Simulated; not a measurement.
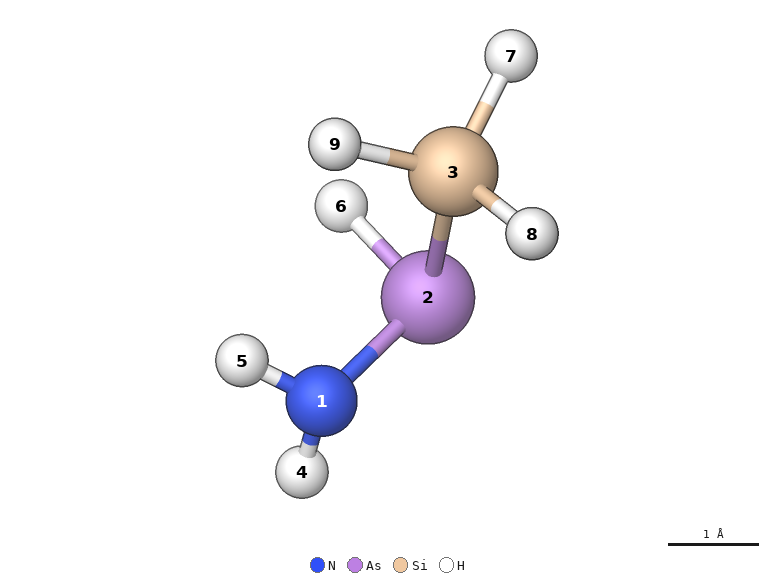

Orthographic view with a scale bar. The computed structure is the end point of a PBE-D4/def2-SVP optimisation. No frequency run is at hand to confirm it as a minimum.

Give an XYZ file in the frame of the picture: x to the right, y up, z towards the viewer, origin at the mean of the atomic positions.

```xyz
9
AsH6NSi
N   -0.71  -1.57  -0.27
As   0.48  -0.42  -1.17
Si   0.76   0.99   0.74
H   -0.93  -2.37  -0.88
H   -1.60  -1.12  -0.02
H   -0.49   0.61  -1.83
H    1.41   2.29   0.32
H    1.64   0.30   1.74
H   -0.56   1.30   1.38
```

A run of the calculation behind this (9 atoms in its input) took 39 s of wall time on 2 threads of Arm Neoverse V1. The host was shared, so the time is rough. The program was a development build.
